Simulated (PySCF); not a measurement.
C2H7N2Si2 (SMILES N#CC=[N+]([SiH3])[SiH3]) (charge +1)

Input

```
{"job": {"kind": "nmr", "xc": "BHandHLYP", "basis": "pcSseg-1", "solvent": "benzene", "every": 1, "pop": false}, "charge": 1, "multiplicity": 1}
N      3.219331     0.929062     0.393854
C      2.077266     1.004393     0.424622
C      0.667664     1.123241     0.468008
N     -0.129868     0.144342     0.319858
Si    -1.957942     0.398302     0.398424
Si     0.563207    -1.564860     0.018113
H      0.300003     2.132957     0.641771
H     -2.290174    -0.475424     1.515076
H     -2.091734     1.829427     0.647142
H     -2.344028    -0.051214    -0.931689
H     -0.668516    -2.328626    -0.110009
H      1.335070    -1.792080     1.231971
H      1.325362    -1.363848    -1.206367
```

Launched as:

```sh
OMP_NUM_THREADS=1 python ens_run.py task.json out
```

Geometry: GFN2-xTB, coordinate held.

Theory: PySCF, BHandHLYP/pcSseg-1, SCF density, in a benzene solvent model, non-relativistic.

**Predict the electron density and electron localisation function between the atoms.**

C–N (1.14 Å): ρ at the midpoint is about 3.6 e/Å³; the ELF peaks at about 0.85 between the atoms; a multiple bond.
C–C (1.42 Å): ρ at the midpoint is about 2 e/Å³; the ELF peaks at about 1 between the atoms: a covalent bond.
Si–N (1.85 Å): ρ at the midpoint is about 0.86 e/Å³; the ELF peaks at about 0.95 between the atoms, as expected for a polar covalent bond.
C–H (1.09 Å): the density is about 2.2 e/Å³ at the midpoint; the ELF climbs to about 1 towards the hydrogen, as it does in any bond to H (a covalent bond by its length).

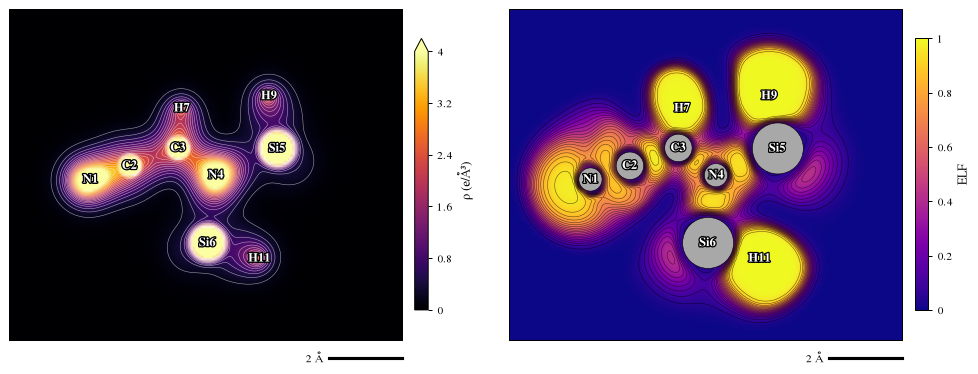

Computed electron density and electron localisation function on the plane of atoms C2, C3 and N4, in this order. Grey discs cover the atomic cores in the ELF map. 

The BHandHLYP/pcSseg-1 NMR shielding run behind this (13 atoms in its input) took 31 s of wall time on one thread of Intel Xeon Platinum 8488C, with a peak memory of 0.81 GiB. The host was shared with other jobs.
